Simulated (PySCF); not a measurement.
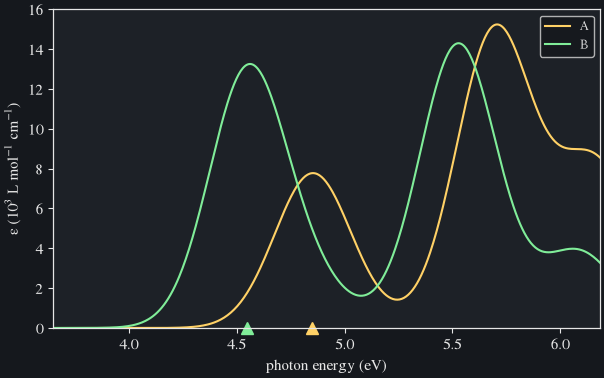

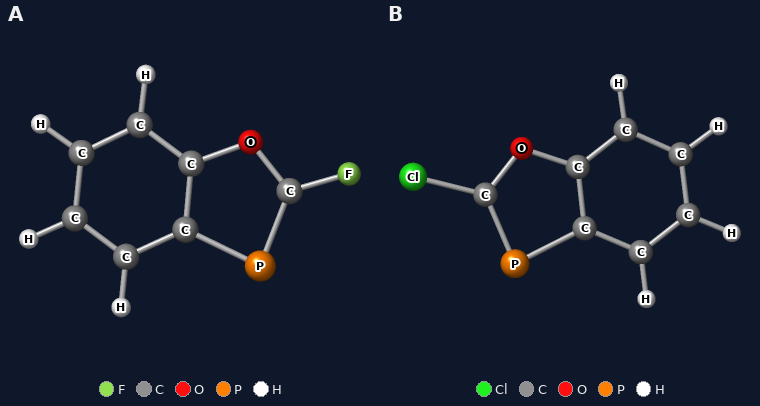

Related molecules: A is C₇H₄FOP, SMILES Fc1oc2ccccc2p1; B is C₇H₄ClOP, SMILES Clc1oc2ccccc2p1. Vertical TDDFT absorption, PBE0/def2-SVPD with PySCF 2.14.0, at a GFN2-xTB geometry (no frequency check); Gaussians of 1/e half-width 0.25 eV, triangles mark S1, and the range ends where the computed states of one molecule run out.

**How does the lowest singlet move?**

A: 4.85 eV (f = 0.118, mainly HOMO → LUMO (89 %)); B: 4.55 eV (f = 0.196, mainly HOMO → LUMO (93 %)). From A to B it shifts 0.30 eV to the red.

**And the brightest state of each within the range drawn?**

A: S5 at 5.70 eV, f = 0.23; B: S4 at 5.53 eV, f = 0.21.

Caveats, for all or some of the runs: core orbitals are frozen in the response; the tight-binding geometry is rougher than a DFT one and adds to the error.

Time and hardware: of two timed runs behind this (TDDFT PBE0/def2-SVPD; inputs of 14 atoms), the shorter needed 34 s of wall time and the longer 50 s, on one thread of Arm Neoverse V2 (where recorded). Some hosts were shared, so the times are rough.
